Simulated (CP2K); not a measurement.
**GeN2H4 (SMILES [NH2][Ge][NH2]): Pade/TZV2P-MOLOPT-PBE-GTH (core potential, ngrids 5, resp radii UFF)**

Aim: the energy difference between two shapes of GeN2H4 at Pade/TZV2P-MOLOPT-PBE-GTH (core potential, ngrids 5, resp radii UFF), from 2 runs. 

The calculation is run with CP2K 2026.2.

3 further runs of the same task are left out: 3 set aside as unsound or not needed.

### Step 1. Starting point

GeN2H4: 7 atoms, total charge 0, spin state singlet. SMILES: `[NH2][Ge][NH2]`. Geometry: relaxed at PBE0-D4/def2-TZVP. This is one conformer, not always the lowest.

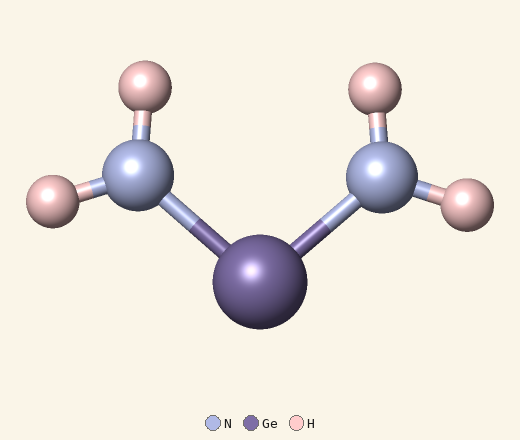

Viewed from a chosen angle; nitrogen light blue, germanium purple, hydrogen pink.

### Step 2. Energy and one-electron properties at Pade/TZV2P-MOLOPT-PBE-GTH (core potential, ngrids 5, resp radii UFF)

run.inp reads:

```
&GLOBAL
 PROJECT run
 RUN_TYPE ENERGY_FORCE
 PRINT_LEVEL MEDIUM
&END GLOBAL
&FORCE_EVAL
 METHOD Quickstep
 &DFT
  BASIS_SET_FILE_NAME BASIS_MOLOPT_UZH
  POTENTIAL_FILE_NAME GTH_POTENTIALS
  &QS
   METHOD GPW
   EPS_DEFAULT 1.0E-10
  &END QS
  ! plane-wave cutoff in Ry
  &MGRID
   CUTOFF 350
   REL_CUTOFF 60
   NGRIDS 5
  &END MGRID
  &POISSON
   PERIODIC XYZ
   POISSON_SOLVER PERIODIC
  &END POISSON
  &SCF
   SCF_GUESS ATOMIC
   EPS_SCF 1.0E-07
   MAX_SCF 100
   ADDED_MOS 5
   &DIAGONALIZATION
    ALGORITHM STANDARD
   &END DIAGONALIZATION
   &MIXING
    METHOD BROYDEN_MIXING
    ALPHA 0.4
    NBUFFER 4
   &END MIXING
  &END SCF
  ! functional
  &XC
   &XC_FUNCTIONAL
    &PADE
    &END PADE
   &END XC_FUNCTIONAL
  &END XC
  ! extra output
  &PRINT
   &MO ON
    ENERGIES T
    OCCUPATION_NUMBERS T
    NDIGITS 6
    &EACH
     QS_SCF 0
    &END EACH
    ADD_LAST NUMERIC
   &END MO
   &HIRSHFELD OFF
   &END HIRSHFELD
   &VORONOI ON
    FILENAME =voronoi.txt
   &END VORONOI
   &E_DENSITY_CUBE
    STRIDE 2 2 2
   &END E_DENSITY_CUBE
   &ELF_CUBE
    STRIDE 2 2 2
   &END ELF_CUBE
   &V_HARTREE_CUBE
    STRIDE 2 2 2
   &END V_HARTREE_CUBE
   &OVERLAP_CONDITION ON
   &END OVERLAP_CONDITION
  &END PRINT
 &END DFT
 ! structure
 &SUBSYS
  &CELL
   ABC 13 11.3 11.3
   PERIODIC XYZ
  &END CELL
  &COORD
   UNIT bohr
   N     -2.2293099     0.1740438    -1.2923837
   Ge    -0.1317139    -2.3387251    -0.1936969
   N      2.2576558    -0.3118048     1.2566679
   H     -3.8359551    -0.2343260    -2.2230738
   H     -1.9800550     2.0497859    -1.0707188
   H      2.2517977     1.5920943     1.3269657
   H      3.7832317    -1.0595694     2.1098792
  &END COORD
  &TOPOLOGY
   &CENTER_COORDINATES
   &END CENTER_COORDINATES
  &END TOPOLOGY
  &KIND N
   BASIS_SET TZV2P-MOLOPT-PBE-GTH-q5
   POTENTIAL GTH-PADE-q5
  &END KIND
  &KIND Ge
   BASIS_SET TZV2P-MOLOPT-PBE-GTH-q4
   POTENTIAL GTH-PADE-q4
  &END KIND
  &KIND H
   BASIS_SET TZV2P-MOLOPT-PBE-GTH-q1
   POTENTIAL GTH-PADE-q1
  &END KIND
 &END SUBSYS
 &PROPERTIES
  &RESP
   STRIDE 2
   &SPHERE_SAMPLING
    AUTO_VDW_RADII_TABLE UFF
    AUTO_RMIN_SCALE 1.0
    AUTO_RMAX_SCALE 2.0
   &END SPHERE_SAMPLING
  &END RESP
 &END PROPERTIES
 ! extra output
 &PRINT
  &FORCES ON
  &END FORCES
 &END PRINT
&END FORCE_EVAL
```

Launch:

```bash
$ OMP_NUM_THREADS=1 cp2k.psmp run.inp > run.out
```

Standard output:

```text
CP2K| version string:                                       CP2K version 2026.2
[...]
 GLOBAL| Method name                                                        CP2K
[...]
 GLOBAL| Run type                                                   ENERGY_FORCE
[...]
 DFT| Spin restricted Kohn-Sham (RKS) calculation                            RKS
 DFT| Multiplicity                                                             1
[...]
 DFT| Charge                                                                   0
[...]
 FUNCTIONAL| PADE:
 QS| Method:                                                                 GPW
[...]
 QS| Density cutoff [a.u.]:                                                175.0
[...]
 QS| Relative density cutoff [a.u.]:                                        30.0
[...]
                             - Atoms:                                          7
[...]
                             - Spherical basis functions:                    143
[...]
 Number of electrons:                                                         18
[...]
     1 NoMix/Diag. 0.40E+00    0.4     0.82685621       -25.8445635847 -2.58E+01
[...]
    32 Broy./Diag. 0.40E+00    0.6     0.00000009       -26.2028704825  2.13E-07
  *** SCF run converged in    32 steps ***
[...]
  Overlap energy of the core charge distribution:               0.00000085326353
  Self energy of the core charge distribution:                -62.77533834555711
  Core Hamiltonian energy:                                     18.41712781737760
  Hartree energy:                                              25.64280450255407
  Exchange-correlation energy:                                 -7.48746531012417
  Total energy:                                               -26.20287048248609
[...]
 ENERGY| Total FORCE_EVAL ( QS ) energy [hartree]            -26.202870672196546
 FORCES| Atomic forces [hartree/bohr]
 FORCES|   Atom     x               y               z               |f|
 FORCES|      1  1.36469374E-02 -1.42182457E-02  7.35804270E-03   2.10365920E-02
 FORCES|      2  7.77177401E-04  1.28546275E-02  1.04356672E-03   1.29203129E-02
 FORCES|      3 -1.50217310E-02 -1.11273062E-02 -8.78620343E-03   2.06559124E-02
 FORCES|      4 -8.10398361E-03 -3.04728373E-03 -4.82364310E-03   9.91100506E-03
 FORCES|      5  2.04907171E-03  1.00310581E-02  1.58639476E-03   1.03603798E-02
 FORCES|      6 -7.63904845E-04  1.03132333E-02  1.37910526E-05   1.03414952E-02
 FORCES|      7  7.58964671E-03 -4.74448437E-03  4.16690106E-03   9.87299010E-03
 FORCES| Sum     1.73213757E-04  6.15989257E-05  5.58849765E-04
 FORCES| Total atomic force                                       5.88311561E-04
[...]
```

Wall time 25 s (1 thread of Arm Neoverse V2, shared host); peak memory 1.4 GiB.

Atomic charges (e):

```tsv
atom	Mulliken	ESP
N1	-0.474	-0.458
Ge2	+0.573	+0.008
N3	-0.474	-0.467
H4	+0.090	+0.241
H5	+0.097	+0.212
H6	+0.097	+0.221
H7	+0.090	+0.243
```

### Step 3. The distorted shape, same level

gas.inp reads:

```
&GLOBAL
  PROJECT gas
  RUN_TYPE ENERGY_FORCE
  PRINT_LEVEL MEDIUM
&END

&FORCE_EVAL
  METHOD QUICKSTEP
  &DFT
    BASIS_SET_FILE_NAME BASIS_MOLOPT_UZH
    POTENTIAL_FILE_NAME GTH_POTENTIALS
    &QS
      METHOD GPW
      EPS_DEFAULT 1.0E-10
    &END
    &MGRID
      CUTOFF 350
      REL_CUTOFF 60
      NGRIDS 5
    &END
    &POISSON
      PERIODIC XYZ
      POISSON_SOLVER PERIODIC
    &END
    &SCF
      SCF_GUESS ATOMIC
      EPS_SCF 1.0E-07
      MAX_SCF 100
      ADDED_MOS 5
      &DIAGONALIZATION
        ALGORITHM STANDARD
      &END
      &MIXING
        METHOD BROYDEN_MIXING
        ALPHA 0.4
        NBUFFER 4
      &END
    &END
    &XC
      &XC_FUNCTIONAL
        &PADE
        &END
      &END
    &END
    &PRINT
      &MO ON
        ENERGIES T
        OCCUPATION_NUMBERS T
        NDIGITS 6
        &EACH
          QS_SCF 0
        &END
        ADD_LAST NUMERIC
      &END
      &HIRSHFELD OFF
      &END
      &VORONOI ON
        FILENAME =voronoi.txt
      &END
      &E_DENSITY_CUBE
        STRIDE 2 2 2
      &END
      &ELF_CUBE
        STRIDE 2 2 2
      &END
      &V_HARTREE_CUBE
        STRIDE 2 2 2
      &END
      &OVERLAP_CONDITION ON
      &END
    &END
  &END
  &SUBSYS
    &CELL
      ABC 13 11.3 11.2
      PERIODIC XYZ
    &END
    &COORD
      UNIT bohr
      N     -2.2583701     0.1594267    -1.3332566
      Ge    -0.1605303    -2.3060347    -0.1577373
      N      2.2641905    -0.3657470     1.2173559
      H     -3.7663546    -0.2201059    -2.2030238
      H     -1.9966223     2.1024526    -1.2017071
      H      2.3251587     1.6216345     1.3126019
      H      3.7167814    -1.0215293     1.9954298
    &END
    &TOPOLOGY
      &CENTER_COORDINATES
      &END
    &END
    &KIND N
      BASIS_SET TZV2P-MOLOPT-PBE-GTH-q5
      POTENTIAL GTH-PADE-q5
    &END
    &KIND Ge
      BASIS_SET TZV2P-MOLOPT-PBE-GTH-q4
      POTENTIAL GTH-PADE-q4
    &END
    &KIND H
      BASIS_SET TZV2P-MOLOPT-PBE-GTH-q1
      POTENTIAL GTH-PADE-q1
    &END
  &END
  &PROPERTIES
    &RESP
      STRIDE 2
      &SPHERE_SAMPLING
        AUTO_VDW_RADII_TABLE UFF
        AUTO_RMIN_SCALE 1.0
        AUTO_RMAX_SCALE 2.0
      &END
    &END
  &END
  &PRINT
    &FORCES ON
    &END
  &END
&END
```

Launch:

```bash
$ OMP_NUM_THREADS=1 cp2k.psmp -i gas.inp > gas.out 2>&1
```

Standard output:

```text
CP2K| version string:                                       CP2K version 2026.2
[...]
 GLOBAL| Method name                                                        CP2K
[...]
 GLOBAL| Run type                                                   ENERGY_FORCE
[...]
 DFT| Spin restricted Kohn-Sham (RKS) calculation                            RKS
 DFT| Multiplicity                                                             1
[...]
 DFT| Charge                                                                   0
[...]
 FUNCTIONAL| PADE:
 QS| Method:                                                                 GPW
[...]
 QS| Density cutoff [a.u.]:                                                175.0
[...]
 QS| Relative density cutoff [a.u.]:                                        30.0
[...]
                             - Atoms:                                          7
[...]
                             - Spherical basis functions:                    143
[...]
 Number of electrons:                                                         18
[...]
     1 NoMix/Diag. 0.40E+00    0.4     0.80968305       -25.8436836268 -2.58E+01
[...]
    29 Broy./Diag. 0.40E+00    0.6     0.00000009       -26.1907938504 -4.58E-07
  *** SCF run converged in    29 steps ***
[...]
  Overlap energy of the core charge distribution:               0.00000279446740
  Self energy of the core charge distribution:                -62.77533834555711
  Core Hamiltonian energy:                                     18.54207941501700
  Hartree energy:                                              25.56437082032845
  Exchange-correlation energy:                                 -7.52190853465141
  Total energy:                                               -26.19079385039566
[...]
 ENERGY| Total FORCE_EVAL ( QS ) energy [hartree]            -26.190793861601442
 FORCES| Atomic forces [hartree/bohr]
 FORCES|   Atom     x               y               z               |f|
 FORCES|      1  7.54627791E-02  3.07602090E-02  4.34715796E-02   9.23612457E-02
 FORCES|      2 -5.67258469E-03  2.29870500E-03 -3.62527884E-03   7.11371271E-03
 FORCES|      3 -6.71288758E-02  6.32499633E-02 -3.50194457E-02   9.86570089E-02
 FORCES|      4 -6.73410853E-02 -2.06675072E-02 -3.86471806E-02   8.03465755E-02
 FORCES|      5  4.65307465E-04 -1.49520660E-02  4.30154883E-04   1.49654877E-02
 FORCES|      6 -4.72174985E-03 -2.28993072E-02 -3.61529913E-03   2.36589006E-02
 FORCES|      7  6.88546942E-02 -3.78653289E-02  3.71038668E-02   8.68990736E-02
 FORCES| Sum    -8.15149420E-05 -7.53320507E-05  9.83970803E-05
 FORCES| Total atomic force                                       1.48329326E-04
[...]
```

Run time: 23 s. Hardware: 1 thread of Arm Neoverse V2, shared host; peak memory 1.4 GiB.

Atomic charges (e):

```tsv
atom	Mulliken	ESP
N1	-0.443	-0.438
Ge2	+0.569	-0.025
N3	-0.443	-0.419
H4	+0.045	+0.241
H5	+0.110	+0.200
H6	+0.119	+0.205
H7	+0.043	+0.236
```

### Step 4. What came out

Level: Pade/TZV2P-MOLOPT-PBE-GTH (core potential, ngrids 5, resp radii UFF).

```
                                 quantity         value
                first shape: total energy  -26.20287 Eh
    first shape: largest force on an atom    1.082 eV/Å
            distorted shape: total energy  -26.19079 Eh
distorted shape: largest force on an atom    5.073 eV/Å
   energy change with the atoms displaced      0.329 eV
```

In words: With the atoms displaced the energy rises by 0.33 eV (31.7 kJ/mol). The first shape isn't relaxed at this level, so the change isn't measured from a minimum. The largest force (first shape) is 1.08 eV/Å: the shape isn't a stationary point for this species at this level.
